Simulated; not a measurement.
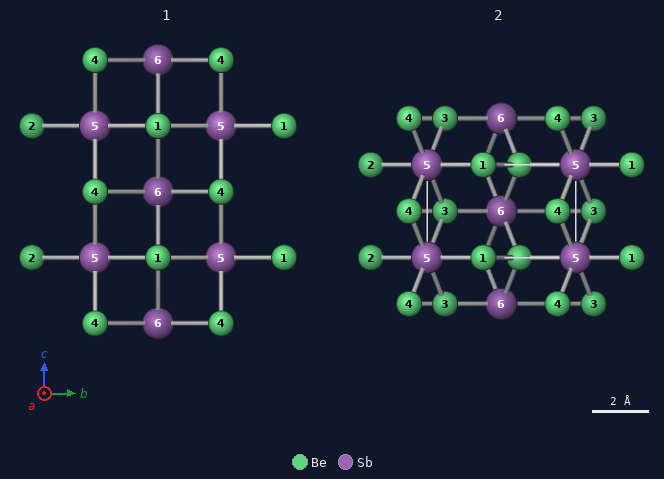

Two geometries of solid Be2Sb (built on the marcasite_58 type) (coarse preliminary run), drawn at one scale. One is the start of a relaxation, the other its converged end. The picture is a ball-and-stick view of the cell of the calculation, seen along the a axis.

All numbers below come from DFT PBE, scalar-relativistic, plane waves, PAW. Settings: plane-wave cutoff 420 eV; k-point mesh 4 × 4 × 6; occupations gaussian; smearing width 0.1 eV; no spin polarisation; cell and atoms relaxed; force threshold 0.04 eV/Å; at most 70 steps.

**Which one is relaxed?**

Structure 1 is the relaxed one. Case: marcasite type (Pnnm, No. 58). The energy falls by 4.312 eV per cell of the calculation in 15 accepted moves (20 points after the start). The largest force component goes from 1 to 0.016 eV/Å. Pressure: 39.74 GPa at the start and 0.13 GPa at the end. The line search rejected the trial steps at points 7, 16, 18 of the run, counted from 0. At 2 points the geometry stayed and the basis and grid were re-selected for the new cell (energy shift of 75.3 meV per cell of the calculation at most each time). The largest moves relative to the cell, 0.61 Å, are those of Be1, Be2, Be3 and Be4. Be4 goes along [−1 2 0]. Sb stays in place. The drawn cell changes as follows: a 4.388 → 4.585 Å (+4.5 %), b 5.356 → 4.545 Å (−15.1 %), c 3.343 → 4.747 Å (+42.0 %); the volume changes by +25.9 %. Among the contacts that change: Be1–Sb5 3.442 → 2.559 Å, Be1–Be2 2.933 → 2.233 Å, Be1–Sb6 2.224 → 2.623 Å, Be1–Sb5 (another image) 2.211 → 2.559 Å. Bond angles that change, for instance: Be1–Be2–Sb5 103.0° → 62.6°, Sb6–Be2–Sb6 97.5° → 129.6°, Be1–Sb6–Be1 97.5° → 129.6°. The space group (tolerance 0.01 Å) goes from Pnnm (No. 58) to Immm (No. 71).

The PBE cell relaxation behind this (6 atoms in its input) took 3 min of wall time on one thread of Intel Xeon Platinum 8259CL (Skylake/Cascade Lake), with a peak memory of 0.46 GiB. The command was `dft run input.yaml --threads 1 --pin off --max-ram 2560MiB --backend cpu --events-out ev --progress --plain --runs-dir out`. The host was shared, and the program was a development build.
